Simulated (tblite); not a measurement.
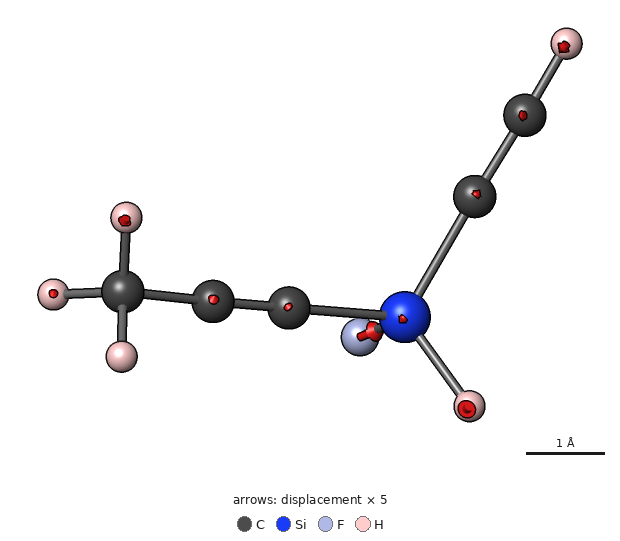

This is a relaxation of C$_{5}$H$_{5}$FSi. The starting structure is drawn; red arrows show the displacements, 5 times their true length. The two geometries are superimposed by the best rigid fit.

A ball-and-stick model, seen at a tilt.

These are results of GFN2-xTB geometry optimisation, gas phase (tblite), not measurements. 

Atoms of which element are displaced furthest, and by how much?

Answer. Fluorine: up to 0.10 Å, against 0.06 Å for hydrogen.

Describe the change and its energy.

Answer. Over 31 geometry steps the energy falls by 22.0 kJ/mol. The largest move after the best rigid fit is that of the F atom, 0.10 Å. Largest moves by element: F 0.10 Å, H 0.06 Å, C 0.02 Å, Si 0.02 Å. Some distances before and after: F–Si 1.713 → 1.615 Å, C–Si 1.804 → 1.848 Å, C–C 1.236 → 1.201 Å, C–H 1.118 → 1.090 Å. Bond angles that change, for instance: F–Si–H 107.6° → 105.2°, F–Si–C 105.6° → 107.9°, C–Si–H 111.9° → 114.2°. The run took 0.27 s on 1 thread of Arm Neoverse N1, on a shared host.
